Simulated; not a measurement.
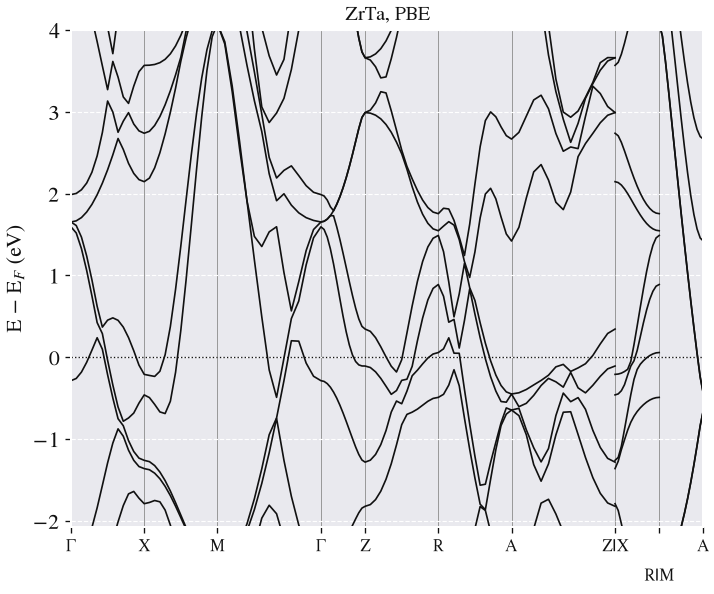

Band structure. Energies are counted from the Fermi level.

Which Bravais lattice do the labels of the path belong to?

A primitive tetragonal lattice: the path Γ–X–M–Γ–Z–R–A–Z|X–R|M–A runs through the special points of its Brillouin zone.

The material is ZrTa, space group P4/mmm (No. 123), 2 atoms in the cell.

Level of theory: DFT PBE, scalar-relativistic, plane waves, PAW, no spin polarisation, 20×20×12 k mesh, 420 eV cutoff.

Is there a gap at the Fermi level?

A metal: 3 bands cross the Fermi level along this path.

Which levels at A lie nearest to the Fermi level?

At A the nearest levels lie 0.45 eV below and 1.42 eV above the Fermi level.

On which lines of the path do bands cross the Fermi level?

Bands cross the Fermi level on every line of the path.

The structure is an invented one, so it need not be a known or stable phase. Spin-orbit coupling is left out, which matters for Ta.

Time and hardware: the PBE single point behind this (2 atoms in its input) took 45 s of wall time on one thread of Arm Neoverse V2, with a peak memory of 0.63 GiB. The host was shared, and the program was a development build.
